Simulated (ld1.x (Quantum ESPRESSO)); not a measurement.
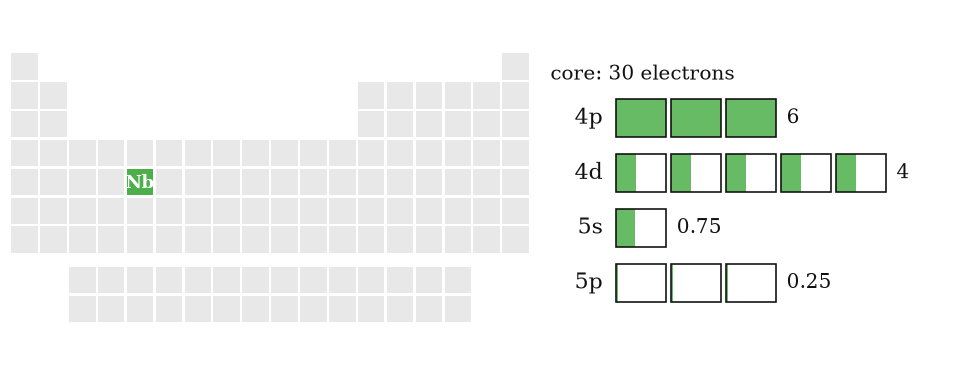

Fig. 1: Left, the place of niobium in the periodic table; right, the valence shells of the reference configuration: a box for each of the 2l + 1 orbitals, shaded by the share of the shell that is filled, with the electron count at the right.

Pseudopotential generation for Nb (part 1 of 2)

System: niobium (Nb, Z = 41), core [Ar] 3d10 4s2, reference valence 4p6 4d4 5s0.75 5p0.25, valence charge 11.
Method: PAW potential, LDA (PZ), non-relativistic, made with ld1.x (Quantum ESPRESSO) 7.5.

## Input file
```
 &input
   title='Nb', zed=41., rel=0, dft='PZ', iswitch=3,
   config='[Kr] 4d4 5s0.75 5p0.25',
   nld=3, rlderiv=4.10, eminld=-5.0, emaxld=5.0, deld=0.02
 /
 &inputp
   pseudotype=3, lpaw=.true., tm=.true., lloc=-1, rcloc=1.90,
   nlcc=.true., rcore=1.70,
   which_augfun='GAUSS', rmatch_augfun=1.40,
   file_pseudopw='Nb.UPF', file_wfcaegen='ae.wfc', file_wfcncgen='nc.wfc', file_beta='beta', file_chi='chi', file_wfcusgen='us.wfc'
 /
6
5S  1  0   0.75   0.00  2.80  3.80  0.0
5S  1  0   0.00   0.25  2.80  3.80  0.0
4P  2  1   6.00   0.00  2.15  2.70  0.0
5P  3  1   0.25   0.00  2.15  2.70  0.0
4D  3  2   4.00   0.00  1.55  1.75  0.0
4D  3  2   0.00   0.20  1.55  1.75  0.0
 &test
   configts(1)='4p6 4d4 5s0.75 5p0.25'
 /
```

## Input of the test run
```
 &input
   title='Nb', zed=41., rel=0, dft='PZ', iswitch=2,
   config='[Kr] 4d4 5s0.75 5p0.25'
 /
 &test
   file_pseudo='Nb.UPF', nconf=10,
   configts(1)='4p6 4d4 5s0.75 5p0.25',
   configts(2)='4p6 4d4 5s1 5p0',
   configts(3)='4p6 4d4 5s0 5p0',
   configts(4)='4p6 4d3 5s0 5p0',
   configts(5)='4p6 4d4 5s0 5p1',
   configts(6)='4p6 4d3 5s1 5p1',
   configts(7)='4p6 4d4 5s0.5 5p0',
   configts(8)='4p5 4d4 5s1 5p0',
   configts(9)='4p6 4d4 5s0.75 5p0.25', lsdts(9)=1,
   configts(10)='4p6 4d4 5s1 5p0', lsdts(10)=1
 /
```

Run as:
```bash
ld1.x < Nb.in > Nb.out
```

## Log
```
     Program LD1 v.7.5
     --------------------------- All-electron run ----------------------------

     Nb

     atomic number is 41.00
     dft =PZ   lsd =0 sic =0 latt =0  beta=0.20 tr2=1.0E-14
     Exchange-correlation= PZ
                           (   1   1   0   0   0   0   0)
     mesh =1227 r(mesh) = 100.62774 a.u. xmin = -7.00 dx = 0.01250
     1 Ry =  13.60569312 eV

     n l     nl                  e(Ry)          e(Ha)          e(eV)
     1 0     1S 1( 2.00)     -1347.5503      -673.7752    -18334.3559
     2 0     2S 1( 2.00)      -185.5054       -92.7527     -2523.9291
     2 1     2P 1( 6.00)      -170.5681       -85.2841     -2320.6977
     3 0     3S 1( 2.00)       -30.8105       -15.4053      -419.1983
     3 1     3P 1( 6.00)       -25.1288       -12.5644      -341.8943
     4 0     4S 1( 2.00)        -4.0959        -2.0479       -55.7273
     4 1     4P 1( 6.00)        -2.5228        -1.2614       -34.3238
     3 2     3D 1(10.00)       -14.7027        -7.3513      -200.0404
     4 2     4D 1( 4.00)        -0.2718        -0.1359        -3.6982
     5 0     5S 1( 0.75)        -0.3046        -0.1523        -4.1444
     5 1     5P 1( 0.25)        -0.1023        -0.0512        -1.3923

     final scf error:  9.0E-15 reached in  40 iterations

     Etot =   -7502.306496 Ry,   -3751.153248 Ha, -102074.079894 eV

     Ekin =    7496.958402 Ry,    3748.479201 Ha,  102001.315378 eV
     Encl =  -17875.951585 Ry,   -8937.975793 Ha, -243214.711553 eV
     Eh   =    3102.027272 Ry,    1551.013636 Ha,   42205.231117 eV
     Exc  =    -225.340584 Ry,    -112.670292 Ha,   -3065.914836 eV

     normalization and overlap integrals

     s(1S/1S) =  1.000000  <r> =   0.0372  <r2> =    0.0019  r(max) =   0.0247
     s(2S/2S) =  1.000000  <r> =   0.1631  <r2> =    0.0313  r(max) =   0.1386
     s(2P/2P) =  1.000000  <r> =   0.1398  <r2> =    0.0238  r(max) =   0.1080
     s(3S/3S) =  1.000000  <r> =   0.4559  <r2> =    0.2380  r(max) =   0.4061
     s(3P/3P) =  1.000000  <r> =   0.4515  <r2> =    0.2373  r(max) =   0.3961
     s(4S/4S) =  1.000000  <r> =   1.1861  <r2> =    1.5977  r(max) =   1.0501
     s(4P/4P) =  1.000000  <r> =   1.3134  <r2> =    1.9845  r(max) =   1.1319
     s(3D/3D) =  1.000000  <r> =   0.4324  <r2> =    0.2253  r(max) =   0.3325
     s(4D/4D) =  1.000000  <r> =   2.1606  <r2> =    5.9205  r(max) =   1.4902
     s(5S/5S) =  1.000000  <r> =   3.7854  <r2> =   16.4645  r(max) =   3.1156
     s(5P/5P) =  1.000000  <r> =   5.3341  <r2> =   33.3755  r(max) =   4.2056

     ------------------------ End of All-electron run ------------------------

     --------------------- Generating PAW atomic setup --------------------

      Generating local potential from pseudized AE potential:
      Matching radius rcloc =   1.9000

      Local pseudo, rcloc= 1.890 Estimated cut-off energy=     6.98 Ry

      Computing core charge for nlcc:

       r > 1.71 : true rho core
       r < 1.71 : rho core = a sin(br)/r    a=   0.94  b=   1.58

      Integrated core pseudo-charge :   1.30
      Wfc-us  5S rcutus= 3.805  Estimated cut-off energy=     3.26 Ry
      Wfc-us  5S rcutus= 3.805  Estimated cut-off energy=     4.84 Ry
      Wfc-us  4P rcutus= 2.682  Estimated cut-off energy=    12.32 Ry
      Wfc-us  5P rcutus= 2.682  Estimated cut-off energy=    23.18 Ry
      Wfc-us  4D rcutus= 1.753  Estimated cut-off energy=    36.60 Ry
      Wfc-us  4D rcutus= 1.753  Estimated cut-off energy=    37.82 Ry

     Required augmentation: GAUSS   radius:    1.400000
     Message from routine us2paw:
     GAUSS augmentation functions are ususally harder than BESSEL; use BESSEL instead unless you have discontinuity in local potential

     Estimated PAW energy = -286.783707 Ryd

     The PAW screened D coefficients
     1.31206     1.18638     0.00000     0.00000     0.00000     0.00000
     1.18638     1.08285     0.00000     0.00000     0.00000     0.00000
     0.00000     0.00000    -1.66728     0.66638     0.00000     0.00000
     0.00000     0.00000     0.66638     0.45818     0.00000     0.00000
     0.00000     0.00000     0.00000     0.00000    -0.27254    -0.21678
     0.00000     0.00000     0.00000     0.00000    -0.21678    -0.17116

     The PAW descreened D coefficients (US)
    -2.64344    -2.24428     0.00000     0.00000     0.00000     0.00000
    -2.24428    -1.92223     0.00000     0.00000     0.00000     0.00000
     0.00000     0.00000     6.64097    -1.69154     0.00000     0.00000
     0.00000     0.00000    -1.69154    -3.40353     0.00000     0.00000
     0.00000     0.00000     0.00000     0.00000     0.19528     0.18353
     0.00000     0.00000     0.00000     0.00000     0.18353     0.16959

     ------------------- End of pseudopotential generation -------------------

     --------------------------- All-electron run ----------------------------

     Nb

     atomic number is 41.00
     dft = SLA  PZ   NOGX NOGC   lsd =0 sic =0 latt =0  beta=0.20 tr2=1.0E-14
     Exchange-correlation=  SLA  PZ   NOGX NOGC
                           (   1   1   0   0   0   0   0)
     mesh =1227 r(mesh) = 100.62774 a.u. xmin = -7.00 dx = 0.01250
     1 Ry =  13.60569312 eV

     n l     nl                  e(Ry)          e(Ha)          e(eV)
     1 0     1S 1( 2.00)     -1347.5503      -673.7752    -18334.3559
     2 0     2S 1( 2.00)      -185.5054       -92.7527     -2523.9291
     2 1     2P 1( 6.00)      -170.5681       -85.2841     -2320.6977
     3 0     3S 1( 2.00)       -30.8105       -15.4053      -419.1983
     3 1     3P 1( 6.00)       -25.1288       -12.5644      -341.8943
     4 0     4S 1( 2.00)        -4.0959        -2.0479       -55.7273
     4 1     4P 1( 6.00)        -2.5228        -1.2614       -34.3238
     3 2     3D 1(10.00)       -14.7027        -7.3513      -200.0404
     4 2     4D 1( 4.00)        -0.2718        -0.1359        -3.6982
     5 0     5S 1( 0.75)        -0.3046        -0.1523        -4.1444
     5 1     5P 1( 0.25)        -0.1023        -0.0512        -1.3923

     final scf error:  9.0E-15 reached in  40 iterations

     Etot =   -7502.306496 Ry,   -3751.153248 Ha, -102074.079894 eV

     Ekin =    7496.958402 Ry,    3748.479201 Ha,  102001.315378 eV
     Encl =  -17875.951585 Ry,   -8937.975793 Ha, -243214.711553 eV
     Eh   =    3102.027272 Ry,    1551.013636 Ha,   42205.231117 eV
     Exc  =    -225.340584 Ry,    -112.670292 Ha,   -3065.914836 eV

     normalization and overlap integrals

     s(1S/1S) =  1.000000  <r> =   0.0372  <r2> =    0.0019  r(max) =   0.0247
     s(2S/2S) =  1.000000  <r> =   0.1631  <r2> =    0.0313  r(max) =   0.1386
     s(2P/2P) =  1.000000  <r> =   0.1398  <r2> =    0.0238  r(max) =   0.1080
     s(3S/3S) =  1.000000  <r> =   0.4559  <r2> =    0.2380  r(max) =   0.4061
     s(3P/3P) =  1.000000  <r> =   0.4515  <r2> =    0.2373  r(max) =   0.3961
     s(4S/4S) =  1.000000  <r> =   1.1861  <r2> =    1.5977  r(max) =   1.0501
     s(4P/4P) =  1.000000  <r> =   1.3134  <r2> =    1.9845  r(max) =   1.1319
     s(3D/3D) =  1.000000  <r> =   0.4324  <r2> =    0.2253  r(max) =   0.3325
     s(4D/4D) =  1.000000  <r> =   2.1606  <r2> =    5.9205  r(max) =   1.4902
     s(5S/5S) =  1.000000  <r> =   3.7854  <r2> =   16.4645  r(max) =   3.1156
     s(5P/5P) =  1.000000  <r> =   5.3341  <r2> =   33.3755  r(max) =   4.2056

     ------------------------ End of All-electron run ------------------------

     Computing logarithmic derivative in   4.07633
     Computing logarithmic derivative in   4.07633
     Computing the partial wave expansion
     R is outside the sphere for l=    0 j= 0.00
     R is outside the sphere for l=    0 j= 0.00
     R is outside the sphere for l=    1 j= 0.00
     R is outside the sphere for l=    1 j= 0.00
     R is outside the sphere for l=    2 j= 0.00
     R is outside the sphere for l=    2 j= 0.00

     ---------------------- Testing the pseudopotential ----------------------

     Nb

     atomic number is 41.00   valence charge is 11.00
     dft = SLA  PZ   NOGX NOGC   lsd =0 sic =0 latt =0  beta=0.20 tr2=1.0E-14
     mesh =1227 r(mesh) = 100.62774 xmin = -7.00 dx = 0.01250

     n l     nl             e AE (Ry)        e PS (Ry)    De AE-PS (Ry)
     2 1     4P   1( 6.00)       -2.52275       -2.52275        0.00000
     3 2     4D   1( 4.00)       -0.27181       -0.27181        0.00000
     1 0     5S   1( 0.75)       -0.30461       -0.30461        0.00000
     3 1     5P   1( 0.25)       -0.10233       -0.10233        0.00000

     eps = 3.3E-16  iter =  1

     Etot =   -7502.306496 Ry,   -3751.153248 Ha, -102074.079894 eV
     Etotps =  -286.783707 Ry,    -143.391854 Ha,   -3901.891112 eV

     Ekin =     123.031776 Ry,      61.515888 Ha,    1673.932587 eV
     Encl =    -246.709111 Ry,    -123.354555 Ha,   -3356.648454 eV
     Ehrt =      62.234212 Ry,      31.117106 Ha,     846.739590 eV
     Ecxc =    -225.340584 Ry,    -112.670292 Ha,   -3065.914836 eV
     (Ecc =      -0.806154 Ry,      -0.403077 Ha,     -10.968285 eV)

     ---------------------- End of pseudopotential test ----------------------
```

## Output of the test run (extracts)
```
     ---------------------- Testing the pseudopotential ----------------------

     Nb

     atomic number is 41.00   valence charge is 11.00
     dft =SLA  PZ   NOGX NOGC   lsd =0 sic =0 latt =0  beta=0.20 tr2=1.0E-14
     mesh =1227 r(mesh) = 100.62774 xmin = -7.00 dx = 0.01250

     n l     nl             e AE (Ry)        e PS (Ry)    De AE-PS (Ry)
     2 1     4P   1( 6.00)       -2.52275       -2.52275        0.00000
     3 2     4D   1( 4.00)       -0.27181       -0.27181        0.00000
     1 0     5S   1( 0.75)       -0.30461       -0.30461        0.00000
     3 1     5P   1( 0.25)       -0.10233       -0.10233        0.00000

     eps = 3.2E-16  iter =  1

     Etot =   -7502.306496 Ry,   -3751.153248 Ha, -102074.079893 eV
     Etotps =  -286.783707 Ry,    -143.391854 Ha,   -3901.891113 eV

     Ekin =     123.031776 Ry,      61.515888 Ha,    1673.932587 eV
     Encl =    -246.709111 Ry,    -123.354555 Ha,   -3356.648454 eV
     Ehrt =      62.234212 Ry,      31.117106 Ha,     846.739591 eV
     Ecxc =    -225.340584 Ry,    -112.670292 Ha,   -3065.914836 eV
     (Ecc =      -0.806154 Ry,      -0.403077 Ha,     -10.968285 eV)

     ---------------------- End of pseudopotential test ----------------------

     ---------------------- Testing the pseudopotential ----------------------

     Nb

     atomic number is 41.00   valence charge is 11.00
     dft =SLA  PZ   NOGX NOGC   lsd =0 sic =0 latt =0  beta=0.20 tr2=1.0E-14
     mesh =1227 r(mesh) = 100.62774 xmin = -7.00 dx = 0.01250

     n l     nl             e AE (Ry)        e PS (Ry)    De AE-PS (Ry)
     2 1     4P   1( 6.00)       -2.49978       -2.49589       -0.00389
     3 2     4D   1( 4.00)       -0.25068       -0.24998       -0.00069
     1 0     5S   1( 1.00)       -0.28919       -0.28830       -0.00090
     3 1     5P   1( 0.00)       -0.08858       -0.08877        0.00019

     eps = 2.1E-15  iter = 22

     Etot =   -7502.356835 Ry,   -3751.178417 Ha, -102074.764790 eV
     Etotps =  -286.833989 Ry,    -143.416995 Ha,   -3902.575233 eV
     dEtot_ae =      -0.050339 Ry
     dEtot_ps =      -0.050282 Ry,   Delta E=      -0.000057 Ry

     Ekin =     124.332855 Ry,      62.166427 Ha,    1691.634664 eV
     Encl =    -248.252208 Ry,    -124.126104 Ha,   -3377.643363 eV
     Ehrt =      62.502963 Ry,      31.251482 Ha,     850.396139 eV
     Ecxc =    -225.417599 Ry,    -112.708799 Ha,   -3066.962673 eV
     (Ecc =      -0.806154 Ry,      -0.403077 Ha,     -10.968285 eV)

     ---------------------- End of pseudopotential test ----------------------

     ---------------------- Testing the pseudopotential ----------------------

     Nb

     atomic number is 41.00   valence charge is 11.00
     dft =SLA  PZ   NOGX NOGC   lsd =0 sic =0 latt =0  beta=0.20 tr2=1.0E-14
     mesh =1227 r(mesh) = 100.62774 xmin = -7.00 dx = 0.01250

     n l     nl             e AE (Ry)        e PS (Ry)    De AE-PS (Ry)
     2 1     4P   1( 6.00)       -2.97349       -2.98711        0.01362  !
     3 2     4D   1( 4.00)       -0.71176       -0.71777        0.00601  !
     1 0     5S   1( 0.00)       -0.68458       -0.68243       -0.00215
     3 1     5P   1( 0.00)       -0.42580       -0.42738        0.00158

     eps = 9.8E-17  iter = 24

     Etot =   -7501.873304 Ry,   -3750.936652 Ha, -102068.186023 eV
     Etotps =  -286.350557 Ry,    -143.175278 Ha,   -3895.997803 eV
     dEtot_ae =       0.433191 Ry
     dEtot_ps =       0.433150 Ry,   Delta E=       0.000041 Ry

     Ekin =     120.271790 Ry,      60.135895 Ha,    1636.381071 eV
     Encl =    -239.047563 Ry,    -119.523782 Ha,   -3252.407789 eV
     Ehrt =      57.414091 Ry,      28.707046 Ha,     781.158509 eV
     Ecxc =    -224.988875 Ry,    -112.494438 Ha,   -3061.129595 eV
     (Ecc =      -0.806154 Ry,      -0.403077 Ha,     -10.968285 eV)

     ---------------------- End of pseudopotential test ----------------------

     ---------------------- Testing the pseudopotential ----------------------

     Nb

     atomic number is 41.00   valence charge is 11.00
     dft =SLA  PZ   NOGX NOGC   lsd =0 sic =0 latt =0  beta=0.20 tr2=1.0E-14
     mesh =1227 r(mesh) = 100.62774 xmin = -7.00 dx = 0.01250

     n l     nl             e AE (Ry)        e PS (Ry)    De AE-PS (Ry)
     2 1     4P   1( 6.00)       -3.78120       -3.82784        0.04664  !
     3 2     4D   1( 3.00)       -1.44023       -1.47322        0.03299  !
     1 0     5S   1( 0.00)       -1.22739       -1.24929        0.02189  !
     3 1     5P   1( 0.00)       -0.89688       -0.91330        0.01642  !

     eps = 6.6E-15  iter = 18

     Etot =   -7500.809155 Ry,   -3750.404578 Ha, -102053.707544 eV
     Etotps =  -285.269467 Ry,    -142.634734 Ha,   -3881.288832 eV
     dEtot_ae =       1.497340 Ry
     dEtot_ps =       1.514240 Ry,   Delta E=      -0.016900 Ry

     Ekin =     115.007148 Ry,      57.503574 Ha,    1564.751967 eV
     Encl =    -225.735465 Ry,    -112.867733 Ha,   -3071.287465 eV
     Ehrt =      49.548857 Ry,      24.774429 Ha,     674.146544 eV
     Ecxc =    -224.090008 Ry,    -112.045004 Ha,   -3048.899877 eV
     (Ecc =      -0.806154 Ry,      -0.403077 Ha,     -10.968285 eV)

     ---------------------- End of pseudopotential test ----------------------

     ---------------------- Testing the pseudopotential ----------------------

     Nb

     atomic number is 41.00   valence charge is 11.00
     dft =SLA  PZ   NOGX NOGC   lsd =0 sic =0 latt =0  beta=0.20 tr2=1.0E-14
     mesh =1227 r(mesh) = 100.62774 xmin = -7.00 dx = 0.01250

     n l     nl             e AE (Ry)        e PS (Ry)    De AE-PS (Ry)
     2 1     4P   1( 6.00)       -2.58768       -2.59989        0.01221  !
     3 2     4D   1( 4.00)       -0.33105       -0.33566        0.00461
     1 0     5S   1( 0.00)       -0.34620       -0.34347       -0.00273
     3 1     5P   1( 1.00)       -0.13571       -0.13592        0.00022

     eps = 8.8E-15  iter = 26

     Etot =   -7502.151808 Ry,   -3751.075904 Ha, -102071.975262 eV
     Etotps =  -286.629724 Ry,    -143.314862 Ha,   -3899.796060 eV
     dEtot_ae =       0.154688 Ry
     dEtot_ps =       0.153984 Ry,   Delta E=       0.000704 Ry

     Ekin =     121.354190 Ry,      60.677095 Ha,    1651.107869 eV
     Encl =    -244.235461 Ry,    -122.117731 Ha,   -3322.992733 eV
     Ehrt =      61.465346 Ry,      30.732673 Ha,     836.278637 eV
     Ecxc =    -225.213799 Ry,    -112.606899 Ha,   -3064.189833 eV
     (Ecc =      -0.806154 Ry,      -0.403077 Ha,     -10.968285 eV)

     ---------------------- End of pseudopotential test ----------------------

     ---------------------- Testing the pseudopotential ----------------------

     Nb

     atomic number is 41.00   valence charge is 11.00
     dft =SLA  PZ   NOGX NOGC   lsd =0 sic =0 latt =0  beta=0.20 tr2=1.0E-14
     mesh =1227 r(mesh) = 100.62774 xmin = -7.00 dx = 0.01250

     n l     nl             e AE (Ry)        e PS (Ry)    De AE-PS (Ry)
     2 1     4P   1( 6.00)       -2.77182       -2.76801       -0.00382
     3 2     4D   1( 3.00)       -0.46272       -0.45723       -0.00549  !
     1 0     5S   1( 1.00)       -0.39685       -0.40167        0.00482
     3 1     5P   1( 1.00)       -0.16117       -0.16127        0.00009

     eps = 9.1E-15  iter = 27

     Etot =   -7502.128300 Ry,   -3751.064150 Ha, -102071.655417 eV
     Etotps =  -286.608017 Ry,    -143.304009 Ha,   -3899.500732 eV
     dEtot_ae =       0.178196 Ry
     dEtot_ps =       0.175690 Ry,   Delta E=       0.002506 Ry

     Ekin =     119.953897 Ry,      59.976949 Ha,    1632.055915 eV
     Encl =    -241.569142 Ry,    -120.784571 Ha,   -3286.715620 eV
     Ehrt =      59.918026 Ry,      29.959013 Ha,     815.226278 eV
     Ecxc =    -224.910799 Ry,    -112.455399 Ha,   -3060.067305 eV
     (Ecc =      -0.806154 Ry,      -0.403077 Ha,     -10.968285 eV)

     ---------------------- End of pseudopotential test ----------------------

     ---------------------- Testing the pseudopotential ----------------------

     Nb

     atomic number is 41.00   valence charge is 11.00
     dft =SLA  PZ   NOGX NOGC   lsd =0 sic =0 latt =0  beta=0.20 tr2=1.0E-14
     mesh =1227 r(mesh) = 100.62774 xmin = -7.00 dx = 0.01250

     n l     nl             e AE (Ry)        e PS (Ry)    De AE-PS (Ry)
     2 1     4P   1( 6.00)       -2.72539       -2.72871        0.00332
     3 2     4D   1( 4.00)       -0.47156       -0.47289        0.00134
     1 0     5S   1( 0.50)       -0.48180       -0.48220        0.00040
     3 1     5P   1( 0.00)       -0.25163       -0.25214        0.00050

     eps = 5.6E-16  iter = 22

     Etot =   -7502.164645 Ry,   -3751.082323 Ha, -102072.149922 eV
     Etotps =  -286.641750 Ry,    -143.320875 Ha,   -3899.959693 eV
     dEtot_ae =       0.141850 Ry
     dEtot_ps =       0.141957 Ry,   Delta E=      -0.000106 Ry

     Ekin =     122.067433 Ry,      61.033716 Ha,    1660.812032 eV
     Encl =    -243.548030 Ry,    -121.774015 Ha,   -3313.639754 eV
     Ehrt =      60.033180 Ry,      30.016590 Ha,     816.793024 eV
     Ecxc =    -225.194334 Ry,    -112.597167 Ha,   -3063.924995 eV
     (Ecc =      -0.806154 Ry,      -0.403077 Ha,     -10.968285 eV)

     ---------------------- End of pseudopotential test ----------------------
```

(Continued in part 2.) Outcome of the run: generated, but the overlap operator is not positive, so unusable.

Timing: the run behind this needed 5.3 s of wall time on one thread (processor not recorded).
